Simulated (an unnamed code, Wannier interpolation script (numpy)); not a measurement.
# 1T TiBr2 monolayer: anomalous Hall and Nernst conductivities from Wannier functions

How large a transverse current does the Berry curvature of 1T TiBr2 monolayer drive, and how does it follow the filling?

Program: the unnamed code. Level of theory: PBE, plane waves, spinors with spin–orbit coupling; Wannier interpolation. Results are calculated unless marked as measured.

### Step 1. The starting structure

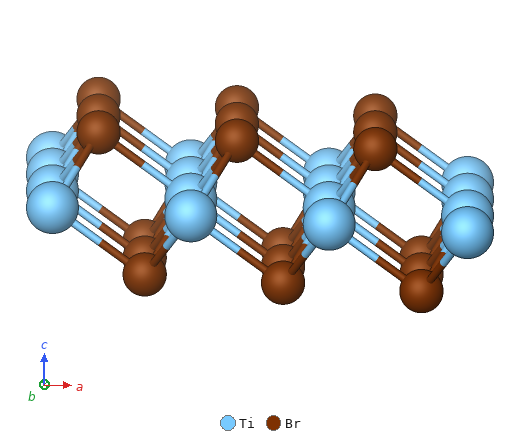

The cell as given, nearly edge on (titanium blue, bromine brown). 3×3×1 cells are drawn. Some periodic images of atoms are drawn too.

The cell holds 3 atoms: 1 Ti and 2 Br. Its edges and angles: a = 3.842 Å, b = 3.842 Å, c = 16.230 Å, α = 90.0°, β = 90.0°, γ = 120.0°. own sheet built from covalent radii, 13 A of vacuum; start for a relaxation. Vacuum lies along c.

 

### Step 2. Coarse relaxation

The built sheet is only a guess, so atoms and in-plane cell are relaxed first, cheaply: no spin–orbit coupling and a coarse mesh. The height of the cell is held.

input.yaml

```yaml
crystal:
  lattice:
    - [3.8416, 0.0, 0.0]
    - [-1.9208, 3.326923, 0.0]
    - [0.0, 0.0, 16.23]
  atoms:
    - { symbol: Ti, position: [0.0, 0.0, 0.5], spin: 1.0 }
    - { symbol: Br, position: [0.33333333, 0.66666667, 0.5995455] }
    - { symbol: Br, position: [0.66666667, 0.33333333, 0.4004545] }
magnetization:
  spin_polarized: true
kpoints:
  mp_grid: { grid: [5, 5, 1] }
scf:
  occupations: { method: fermi_dirac, width: 0.05 }
  max_iter: 100
hamiltonian:
  xc: pbe
relax:
  adjacent_minimum: "off"
  f_tol: 0.05
  max_steps: 40
  cell: { fix: [c, alpha, beta] }
```

The run is started by

```sh
$ dft run input.yaml --threads 4 --pin off --max-ram 10240MiB --backend cpu --events-out ev --progress --plain --runs-dir out
```

Numbers of over 12 decimals in the logs are rounded to 6 here.

Output:

```text
Engine: dft, aarch64-unknown-linux-gnu
Pseudopotentials: kind: paw
Pseudopotential: Ti, paw, valence charge 12, recommended cutoff 420 eV (normal), Ti.paw
Pseudopotential: Br, paw, valence charge 7, recommended cutoff 420 eV (normal), Br.paw
Functional definition: PBE
  parameter kappa = 0.804
  parameter beta = 0.066725
[...]
F+E_penalty+E_count = -8069.23126048 eV   max|allowed force component| = 9.851e-4 eV/Å   (the final SCF, on the basis selected at the relaxed cell)
  cell:  # Å, volume = 195.9566 Å³
    - [3.733837, 0.0, 0]
    - [-1.866918, 3.233598, 0]
    - [0, 0, 16.23]
  atoms:
    - { symbol: Ti, position: [0, 0, 0.5] }
    - { symbol: Br, position: [0.333333, 0.666667, 0.598563] }
    - { symbol: Br, position: [0.666667, 0.333333, 0.401437] }
[key lines of the parts left out:]
SCF converged after 8 iterations
Magnetization: 1.9947 μB (13.9973 up, 12.0027 down)
Free energy (F): -8069.231260 eV
Fermi energy:    0.782189 eV
P = ⅓ Tr σ = -0.0037 GPa (-0.037 kbar)
```

Wall time 6 s (4 threads of Arm Neoverse V1, shared host); peak memory 0.47 GiB; 21 s of CPU time.

Step by step:

| step | energy less that of the first step (eV) | largest force component (eV/Å) | pressure (GPa) | volume (Å³) |
| --- | --- | --- | --- | --- |
| 1 | 0.0000 | 0.3698 | -1.04 | 207.43 |
| 2 | -0.0291 | 0.2814 | 0.30 | 201.83 |
| 3 | -0.0460 | 0.0103 | -0.12 | 199.51 |
| 4 | -0.0483 | 0.0153 | -0.06 | 196.59 |
| 5 | -0.0485 | 0.0011 | -0.01 | 195.96 |
| 6* | -0.0480 | 0.0010 | 0.00 | 195.96 |

Relaxation steps marked * repeat the geometry before them on a plane-wave basis chosen anew for their cell, so energy and pressure can jump there.

The run keeps the 12 symmetry operations that it works with, so distortions that break them were not tested.

| cell as run | before | after | change |
| --- | --- | --- | --- |
| a (Å) | 3.842 | 3.734 | -2.8 % |
| b (Å) | 3.842 | 3.734 | -2.8 % |

The atoms that moved most (Å, along periodic axes as changes of fractional coordinates times the final cell, across vacuum about the mean position):

| atom | dx | dy | dz | length |
| --- | --- | --- | --- | --- |
| Br2 | 0.000 | 0.000 | -0.016 | 0.016 |
| Br3 | 0.000 | 0.000 | 0.016 | 0.016 |

The relaxed structure:

```cif
data_structure
_symmetry_space_group_name_H-M 'P 1'
_symmetry_Int_Tables_number 1
_cell_length_a 3.7338
_cell_length_b 3.7338
_cell_length_c 16.2300
_cell_angle_alpha 90.000
_cell_angle_beta 90.000
_cell_angle_gamma 120.000
_cell_volume 195.96
loop_
_atom_site_label
_atom_site_type_symbol
_atom_site_fract_x
_atom_site_fract_y
_atom_site_fract_z
_atom_site_occupancy
Ti1 Ti 0.00000 0.00000 0.50000 1
Br2 Br 0.33333 0.66667 0.59856 1
Br3 Br 0.66667 0.33333 0.40144 1
```

### Step 3. Relaxation

A finer mesh and a tighter force limit carry the relaxation on; a new start also renews the basis for the changed cell.

input.yaml, the sections that differ from step 2:

```yaml
crystal:
  lattice:
    - [3.7338369689, 0.0, 0.0]
    - [-1.8669184844, 3.2335976686, 0.0]
    - [0.0, 0.0, 16.23]
  atoms:
    - { symbol: Ti, position: [0.0, 0.0, 0.5], spin: 1.0 }
    - { symbol: Br, position: [0.3333333333, 0.6666666667, 0.5985628053] }
    - { symbol: Br, position: [0.6666666667, 0.3333333333, 0.4014371947] }
kpoints:
  mp_grid: { grid: [7, 7, 1] }
relax:
  adjacent_minimum: "off"
  f_tol: 0.01
  max_steps: 60
  cell: { fix: [c, alpha, beta] }
# magnetization, scf, hamiltonian: as in step 2
```

Output:

```text
[...]
Crystal: 3 atoms, lattice volume = 195.957 Å³
Basis set: ecut = 420 eV, 3871 PW (Γ), exchange–correlation on 50×50×240 points (8 copies of the dense FFT grid, shifted against one another)
Bands: 18, of which v1, the nominal top of the filled ones, is band 13 counted from 1 (12 counted from 0)
Symmetry: 12 space group operations
[...]
P = ⅓ Tr σ = 0.0058 GPa (0.058 kbar)
--- Relaxed structure (3 steps of the walk, 3 accepted, 1 SCFs on fresh bases) ---
[...]
cell:  # Å, volume = 196.2177 Å³
    - [3.736324, -2.8886695789141748e-11, 0]
    - [-1.868162, 3.235751, 0]
    - [0, 0, 16.23]
  atoms:
    - { symbol: Ti, position: [0, 0, 0.5] }
    - { symbol: Br, position: [0.333333, 0.666667, 0.598336] }
    - { symbol: Br, position: [0.666667, 0.333333, 0.401664] }
[key lines of the parts left out:]
SCF converged after 7 iterations
Magnetization: 1.9977 μB (13.9989 up, 12.0011 down)
Free energy (F): -8069.230813 eV
Fermi energy:    0.743365 eV
```

The job ended after 4.9 s (4 threads; peak memory 0.48 GiB; 17 s of CPU time).

Little changed from the start: no atom moved by 0.005 Å and no cell edge by 0.1 %.

The relaxations use PAW potentials, the runs below norm-conserving ones.

### Step 4. SCF on spinors

Without spin–orbit coupling the anomalous Hall conductivity of a collinear magnet vanishes, so the run uses two-component states. It also sets the energy scale for the windows of the Wannier step. With the coupling on, the direction of the moments lowers the symmetry and decides which components may be finite. A path through the zone is solved too, as a test for the model.

Starting order: parallel moments, majority spin along (0.00, 0.00, 1.00).

input.yaml

```yaml
crystal:
  lattice:
    - [3.7363239978, 0.0, 0.0]
    - [-1.8681619989, 3.2357514989, 0.0]
    - [0.0, 0.0, 16.23]
  atoms:
    - { symbol: Ti, position: [0.0, 0.0, 0.5], spin: 1.0, spin_axis: [0.0, 0.0, 1.0] }
    - { symbol: Br, position: [0.3333333333, 0.6666666667, 0.5983357669] }
    - { symbol: Br, position: [0.6666666667, 0.3333333333, 0.4016642331] }
kpoints:
  mp_grid: { grid: [7, 7, 1] }
  band_path:
    path:
      - [0.0, 0.0, 0.0]
      - [0.5, 0.0, 0.0]
      - [0.3333333333, 0.3333333333, 0.0]
      - [0.0, 0.0, 0.0]
    npoints: 15
scf:
  occupations: { method: fermi_dirac, width: 0.05 }
  n_extra_bands: 12
  max_iter: 120
hamiltonian:
  xc: pbe
  pseudopotentials: { kind: nc_fr }
magnetization:
  noncollinear: true
  spin_orbit: true
basis:
  ecutwfc: 910.0
output:
  write_bands: true
  eigenvalues: true
checkpoint:
  write: ck
```

Output:

```text
Warning: basis.ecutwfc = 910 eV is below the records' recommended 1142.878222 eV, and the density's cutoff is lower with it unless basis.ecutrho_ratio is high enough to keep the records' density cutoff: compare with a run at a higher cutoff
[...]
Crystal: 3 atoms, lattice volume = 196.218 Å³
Basis set: ecut = 910 eV, 12121 PW (Γ)
Bands: 38, of which v1, the nominal top of the filled ones, is band 26 counted from 1 (25 counted from 0)
Symmetry: 6 space group operations + 6 with time reversal
[...]
k-points: 8 of 49 (time reversal used)
Projection manifold: j_resolved (fully-relativistic pseudo-atomic orbitals)
[...]
Starting moments: Σ|m| = 1 μB on 1 of 3 sites
[...]
SCF iter   6: F=—  HF=-2474.542219 eV  |F-HF|=—  |Δ(HF+E_count)|=   1.56e-4  Δρ=4.41e-4  dr2=1.76e-4  dr2_m=2.21e-5  ethr=9.59e-6  |M|=2.00e0 ∫|m|=2.07e0 μB  |m|>n=0.0e0 m-floor=0.0e0 τ_xc=2.8e-3 mc-row=0.0e0 uncertified=26054  β_m=0.30  ⟨swp⟩=2.0  Hψ=411  notcnv=0  defer=26
[...]
spin-set hold released at iteration 6 (site moments contracting): the magnetisation degrees of freedom join the quasi-Newton model from the next iteration; the mixer history was flushed
SCF iter   7: F=—  HF=-2474.542263 eV  |F-HF|=—  |Δ(HF+E_count)|=   4.35e-5  Δρ=2.80e-4  dr2=7.35e-5  dr2_m=1.04e-5  ethr=6.78e-7  |M|=2.00e0 ∫|m|=2.07e0 μB  |m|>n=7.9e-3 m-floor=8.2e-3 τ_xc=3.0e-3 mc-row=8.2e-3 uncertified=23436  β_m=0.55  ⟨swp⟩=2.2  Hψ=463  notcnv=0  defer=26
[...]
SCF iter  13: F=-2474.542392 eV  HF=-2474.542392 eV  |F-HF|=8.48e-10  |Δ(HF+E_count)|=   1.29e-8  Δρ=2.33e-6  dr2=4.82e-9  dr2_m=3.64e-9  ethr=8.30e-11  |M|=2.00e0 ∫|m|=2.07e0 μB  |m|>n=0.0e0 m-floor=0.0e0 τ_xc=4.5e-3 mc-row=0.0e0 uncertified=5612  ⟨swp⟩=4.0  Hψ=877  notcnv=0
SCF 1 converged in 13 iterations: F = -2474.542392 eV  dr2 = 4.82e-9
NSCF: frozen V_eff on 46 k-points
SCF converged after 13 iterations
Magnetization: |M| = 1.9992 μB,  M = (+0.0000, +0.0000, +1.9992) μB
Absolute magnetization: 2.0704 μB (∫|m|)
  site 0: m = (+0.0000, +0.0000, +1.5247) μB, |m| = 1.5247 μB  (R = 1.11 Å)
  site 1: m = (+0.0000, -0.0000, +0.0050) μB, |m| = 0.0050 μB  (R = 1.11 Å)
  site 2: m = (+0.0000, +0.0000, +0.0050) μB, |m| = 0.0050 μB  (R = 1.11 Å)
Free energy (F): -2474.542392 eV
[...]
Internal energy: -2474.523961 eV  (E = F + TS)
E sigma→0 (E₀):  -2474.533177 eV
Entropy (-TS):   -0.018431 eV (-6.144 meV/atom)
Fermi energy:    0.723390 eV
[...]
--- Band table (eV; the first three rows and the last of 8) ---
  k-point 0: bands = [... 22 lower, -2.4726, -2.4548, 0.0606, 0.0613, 0.2083, 1.8360, 1.9100, 1.9136, ... 8 higher]
  k-point 1: bands = [... 22 lower, -2.8374, -2.7762, -0.0288, 0.2739, 0.4160, 1.7084, 1.7429, 2.0035, ... 8 higher]
  k-point 2: bands = [... 22 lower, -3.2325, -3.1595, -0.3057, 0.6220, 0.7452, 1.3299, 1.9247, 2.0746, ... 8 higher]
  k-point 7: bands = [... 22 lower, -3.9424, -3.8587, 0.3994, 0.4755, 0.8622, 2.0049, 2.1458, 2.2066, ... 8 higher]
```

The job ended after 57 s (4 threads; peak memory 1.8 GiB).

This step gave:

| Quantity | Value |
| --- | --- |
| Fermi energy | 0.7234 eV |
| magnetization | 1.999 μB |

Spin moment about the atom, smooth weight 0.5 Å wide by atom:

| atom | x (μB) | y (μB) | z (μB) | size |
| --- | --- | --- | --- | --- |
| Ti1 | 0.00 | 0.00 | 1.41 | 1.41 |
| Br2 | 0.00 | 0.00 | 0.03 | 0.03 |
| Br3 | 0.00 | 0.00 | 0.03 | 0.03 |

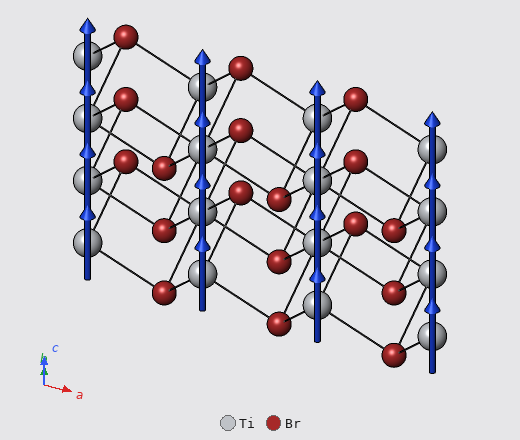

Spin moment about the atom, smooth weight 0.5 Å wide as arrows, the longest 1.41 μB. 3×3×1 cells are drawn. Some periodic images of atoms are drawn too.

The run ends ferromagnetic, in the typed pattern.

The cutoff lies under the one recommended for these potentials, to save time; total energies need not be converged at it.

### Step 5. Topological invariants

The run restarts from the converged density, follows the filled states over planes of the zone, and reads parities where the symmetry of the state allows it.

input.yaml, the sections that differ from step 4:

```yaml
kpoints:
  mp_grid: { grid: [7, 7, 1] }
checkpoint:
  read: ck
output:
  topological_invariants: true
# crystal, scf, hamiltonian, magnetization, basis: as in step 4
```

Output:

```text
[...]
Crystal: 3 atoms, lattice volume = 196.218 Å³
Basis set: ecut = 910 eV, 12121 PW (Γ)
Bands: 38, of which v1, the nominal top of the filled ones, is band 26 counted from 1 (25 counted from 0)
Symmetry: 6 space group operations + 6 with time reversal
[...]
k-points: 8 of 49 (time reversal used)
[...]
smallest direct gap kept (no minimum is searched for): 0.0318 eV, known to 4.4e-3 eV, at k = (0.2801, 0.3594, 0.0000) in reciprocal vectors
  plane       C
  k3 = 0      –   in a cell that reaches it, or an image of one, bands 26 and 27 are not found separated: smallest gap kept 0.0318 eV, known to 4.4e-3 eV, at k = (0.2801, 0.3594, 0.0000) in reciprocal vectors
[key lines of the parts left out:]
Converged-ψ floor refinement (derivative, response, wavefunction or occupation consumer): ⟨swp⟩=8.4  Hψ=1377  notcnv=0
SCF converged after 3 iterations
Magnetization: |M| = 1.9992 μB,  M = (+0.0000, +0.0000, +1.9992) μB
Free energy (F): -2474.542392 eV
Fermi energy:    0.723385 eV
```

Elapsed: 58 s, on 4 threads; peak memory 1.8 GiB; 3.6 min of CPU time.

Planes of the zone:

| normal | place | result |
| --- | --- | --- |
| b3 | centre | bands touch or are unresolved |

The lowest 26 bands and the next ones touch, or come too close for this mesh to tell, so no index of the whole zone is read.

### Step 6. Wannier functions

The dense sums are done on a tight-binding model made from this coarse mesh. The frozen window covers the Fermi energy, where the model has to be best; the outer window reaches high to give the trial orbitals states to project on.

Trial orbitals: Ti 4s, Ti 3d, Br 4s and Br 4p (28 spinor functions). The windows are counted from the Fermi energy of the run before: outer to 10.2 eV above it, frozen to 1.9 eV.

input.yaml, as its differences from that of step 5:

```diff
@@ -25,3 +25,12 @@
   read: ck
+  post_process_only: true
 output:
-  topological_invariants: true
+  wannier:
+    kmesh: [4, 4, 1]
+    projections:
+      - { species: Ti, l: s, shell: 4 }
+      - { species: Ti, l: d, shell: 3 }
+      - { species: Br, l: s, shell: 4 }
+      - { species: Br, l: p, shell: 4 }
+    seedname: w
+    disentanglement: { window: [-16.64, 10.87], frozen_window: [-16.64, 2.64] }
```

Output:

```text
[...]
Crystal: 3 atoms, lattice volume = 196.218 Å³
Basis set: ecut = 910 eV, 12121 PW (Γ)
Bands: 38, of which v1, the nominal top of the filled ones, is band 26 counted from 1 (25 counted from 0)
Symmetry: 6 space group operations + 6 with time reversal
[...]
k-points: 8 of 49 (time reversal used)
Projection manifold: j_resolved (fully-relativistic pseudo-atomic orbitals)
[...]
SCF 1: post-processed at a frozen density
[...]
WARN: eigensolver did not converge in 6 slots of this pass, the one above among them; of largest residual over every band (k=4): 4 band(s) unlocked (lowest unlocked band 34, counted from 0; max residual 4.29e-2 eV among the unlocked bands, 4.29e-2 eV over every band); of lowest unlocked band (k=1): band 34
the Wannier pass solved 6 of the 16 points of its mesh, and has the states at the others by symmetry: states obtained by the crystal's operations at points that were solved too leave a residual of 4.79e-13 eV (read by the count's bands and the next), within 1.67e-5 eV
[...]
post-processed at a frozen density (a non-self-consistent diagonalisation pass)
Frozen density: held to its close (this run's Kohn–Sham map moves it by 1.002 times the closing residual that it is held to, a close tighter than 2.5e-8 e/Å³ being held as that figure; up to 4 times is held)
Magnetization: |M| = 1.9992 μB,  M = (+0.0000, +0.0000, +1.9992) μB
Absolute magnetization: 2.0704 μB (∫|m|)
  site 0: m = (+0.0000, +0.0000, +1.5247) μB, |m| = 1.5247 μB  (R = 1.11 Å)
  site 1: m = (+0.0000, -0.0000, +0.0050) μB, |m| = 0.0050 μB  (R = 1.11 Å)
  site 2: m = (+0.0000, +0.0000, +0.0050) μB, |m| = 0.0050 μB  (R = 1.11 Å)
Free energy (F): -2474.542392 eV
[...]
Internal energy: -2474.523961 eV  (E = F + TS)
E sigma→0 (E₀):  -2474.533177 eV
Entropy (-TS):   -0.018431 eV (-6.144 meV/atom)
Fermi energy:    0.723390 eV
[...]
--- Band table (eV; the first three rows and the last of 8) ---
  k-point 0: bands = [... 22 lower, -2.4726, -2.4548, 0.0606, 0.0613, 0.2083, 1.8360, 1.9100, 1.9136, ... 8 higher]
  k-point 1: bands = [... 22 lower, -2.8374, -2.7762, -0.0288, 0.2739, 0.4160, 1.7084, 1.7429, 2.0035, ... 8 higher]
  k-point 2: bands = [... 22 lower, -3.2325, -3.1595, -0.3057, 0.6220, 0.7452, 1.3299, 1.9247, 2.0746, ... 8 higher]
  k-point 7: bands = [... 22 lower, -3.9424, -3.8587, 0.3994, 0.4755, 0.8622, 2.0049, 2.1458, 2.2066, ... 8 higher]
```

Wall time 85 s (4 threads); peak memory 2.2 GiB; 5.6 min of CPU time.

The run warns that some states missed the solver's threshold; the test on the path below shows whether that reached the model.

The run wrote the overlaps, projections and energies for the next step.

[end of part 1 of 2]

[Logs and program files are shortened in this print: banners, set-up blocks, solver, clock and traceback lines can be left out without a mark of their own.]

[Logs are printed without paths, hosts, clocks, repeated set-up lines and the standing remarks that a program may print on its own settings, such as how far it seeks lower states.]

[Hosts, paths, dates, database ids (printed as entryN), source tags and the programs' standing remarks are cut or masked in the printed files.]

[Where a cell is said to come from a database of computed structures, the database is the Materials Project.]

[Lattice constants of own cells that a recipe calls measured were typed without a cited source.]
